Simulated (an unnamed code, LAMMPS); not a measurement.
**What do other settings change for Ni53Al47 (at. %) with crystalline order left by the classical run (60 atoms)?**

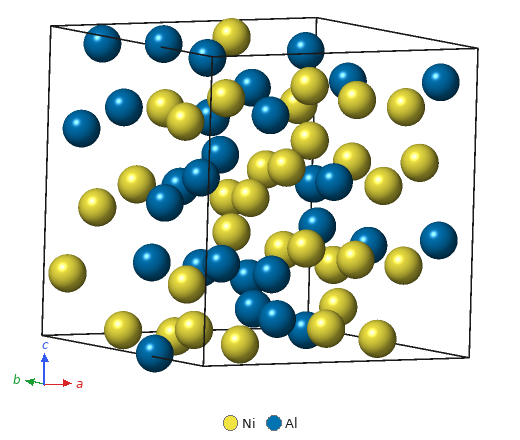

The cell (nickel yellow, aluminium blue). Some periodic images of atoms are drawn too.

Density of this cell: 5.67 g/cm³. The cell holds 60 atoms: 32 Ni and 28 Al. Its edges and angles: a = 9.169 Å, b = 9.169 Å, c = 9.169 Å, α = 90.0°, β = 90.0°, γ = 90.0°. 60 atoms (32 Ni, 28 Al) placed at random at 4.73 g/cm³, melted at 2400 K for 10 ps at fixed volume with the EAM Ni-Al-H potential (Angelo, Moody and Baskes, Modell. Simul. Mater. Sci. Eng. 3, 289 (1995)). Quenched from 2400 K to 300 K at 5 K/ps and zero pressure, held 5 ps, then minimised at fixed cell.

Geometry: as in the input.

Reference run: Kohn-Sham DFT, PBE, PAW (set soft_2), plane waves (unnamed code), cutoff 420 eV, k-mesh 2×2×2, methfessel-paxton smearing of 0.15 eV, spin polarised, started with 32 parallel moments, ending at 0.0 μB in the cell.

| Property | Result |
| --- | --- |
| r.m.s. force component | 0.2827 eV/Å |
| pressure | -3.9 GPa |
| spacing of highest filled and lowest empty level | 0.0104 eV |
| SCF cycles | 43 |
| time | 5.7 min on 8 threads of Arm Neoverse V1, shared host |

Q: Estimate how much each variant changes the results, and its time and memory.
- cutoff 600 eV
- cutoff 200 eV
- Γ point alone
- rPW86 exchange with PBE correlation+rVV10
- support functions low

Differences are against the plane-wave reference (Kohn-Sham DFT, PBE, PAW (set soft_2), plane waves), whose r.m.s. force component is 0.283 eV/Å. Energies are set beside the reference only for runs with its functional, potentials and electron count. The program adds a Pulay correction for the finite basis to its stress, so pressure follows the cutoff otherwise than in a code without one. Times are for 8 threads of Arm Neoverse V1, shared host. The reference's time includes the DOS, ELF and grids, which some other runs skip.

```csv
run,"Δ force, r.m.s. (meV/Å)",share of r.m.s. force (%),Δ energy (meV/atom),Δ pressure (GPa),cycles,time,host memory (GiB)
reference,-,-,-,-,43,5.7 min,11
cutoff 600 eV,0.236,0.0834,-1.22,-0.0055,44,9.5 min,12
cutoff 200 eV,321,114,8125,-6.82,33,98 s,4.3
Γ point alone,112,39.5,79.9,0.303,40,38 s,2.0
rPW86 exchange with PBE correlation+rVV10,35.3,12.5,-,0.888,39,4.8 min,11
support functions low,0.408,0.144,-1.59,0.0025,34,6.1 min,2.8
```

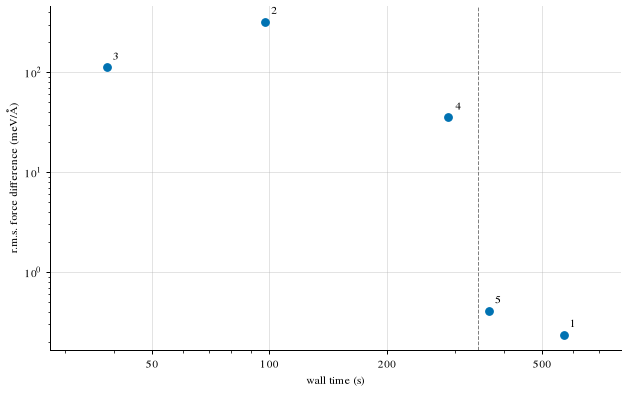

Force difference from the reference against wall time; the dashed line marks the reference's time. Points: 1 cutoff 600 eV; 2 cutoff 200 eV; 3 Γ point alone; 4 rPW86 exchange with PBE correlation+rVV10; 5 support functions low.

The change to rPW86 exchange with PBE correlation+rVV10 moves the forces by 35 meV/Å r.m.s. (12 %). Among numerical settings the force difference runs from 0.24 meV/Å (cutoff 600 eV) to 321 meV/Å (cutoff 200 eV). Differences between support functions and plane waves include what basis error the plane-wave run still has. In the spin-polarised runs the search for a state of lower energy was switched off. The run was spin polarised, started with 32 parallel moments, ending at 0.0 μB in the cell; the starting moments vanished.

[Logs are printed without paths, hosts, clocks, repeated set-up lines and the standing remarks that a program may print on its own settings, such as how far it seeks lower states.]

[Hosts, paths, dates, database ids (printed as entryN), source tags and the programs' standing remarks are cut or masked in the printed files.]
